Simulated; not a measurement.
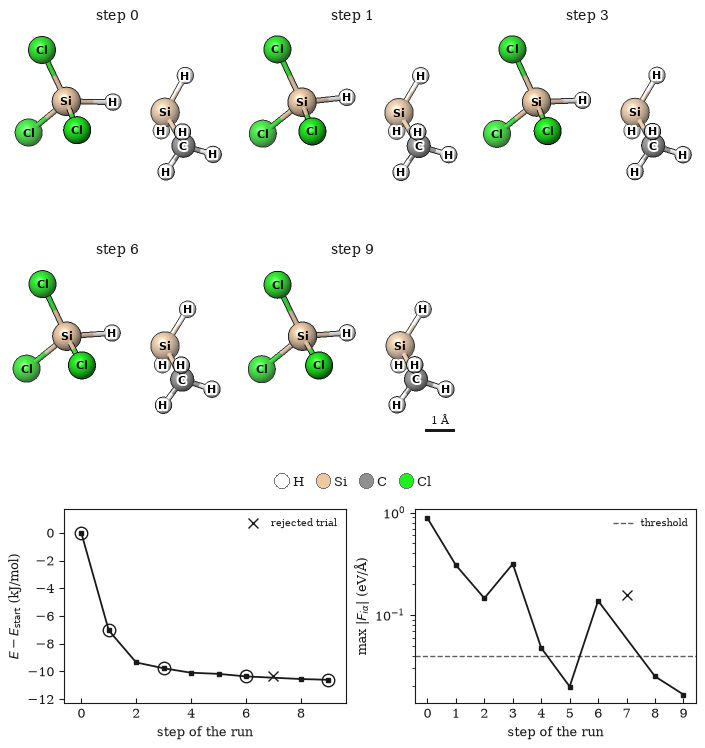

Frames of a constrained relaxation of CH6Cl3Si2 (multiplicity 2), marked on the history of the run. A ball-and-stick model, seen from a free direction.

The reaction that was planned forms H1–Si4 and breaks H1–Si2 (atoms numbered from 1 in input order).

Theory: UKS PBE0-D4/def2-SVP. Settings: held fixed: the distance between atoms 1 (H) and 4 (Si), the distance between atoms 1 (H) and 2 (Si), counting from 1; force threshold 0.04 eV/Å; at most 150 steps.

Describe the path.

The atom that moves furthest after the best rigid fit is a Cl atom (0.25 Å). By element the largest moves are Cl 0.25 Å, H 0.20 Å, C 0.09 Å, Si 0.07 Å. Among the contacts that change: Cl–Si 2.023 → 2.068 Å, H–Si 1.457 → 1.494 Å, C–Si 1.890 → 1.875 Å, C–H 1.088 → 1.102 Å. Among the angles between lasting bonds that change: H–Si–Cl 108.1° → 111.6°, H–Si–Cl 119.1° → 116.4°, H–Si–H 112.8° → 110.7°. Over 8 accepted moves (9 points after the start) the energy falls by 10.6 kJ/mol. Largest force component left free by the constraints: 0.88 eV/Å at the start, 0.017 eV/Å at the end. The line search rejected the trial step at point 7 of the run, counted from 0. The forces were under the threshold at step 5 (counted from 0), but the run went on from there. From step 0 to 1: an H atom moves most (0.19 Å), energy −7.04 kJ/mol. From step 1 to 3: an H atom moves most (0.11 Å), energy −2.73 kJ/mol. From step 3 to 6: a Cl atom moves most (0.16 Å), energy −0.59 kJ/mol. From step 6 to 9: a Cl atom moves most (0.08 Å), energy −0.25 kJ/mol.

| step | E − E(0), kJ/mol | largest force component, eV/Å | note |
| --- | --- | --- | --- |
| 0 | 0.00 | 0.8841 |  |
| 1 | -7.04 | 0.3064 |  |
| 2 | -9.35 | 0.1456 |  |
| 3 | -9.77 | 0.3155 |  |
| 4 | -10.09 | 0.0475 |  |
| 5 | -10.17 | 0.0199 |  |
| 6 | -10.36 | 0.1375 |  |
| 7 | -10.30 | 0.1562 | rejected |
| 8 | -10.54 | 0.0250 |  |
| 9 | -10.60 | 0.0166 |  |

The PBE0-D4/def2-SVP run behind this (12 atoms in its input) took 38 s (wall time) on 4 threads of AMD EPYC 7R13. Command: `dft run in.yaml --threads 4 --pin off --events-out ev --progress --plain --max-ram 66560MiB --backend cpu`. The host was shared with other jobs. The program was a development build.
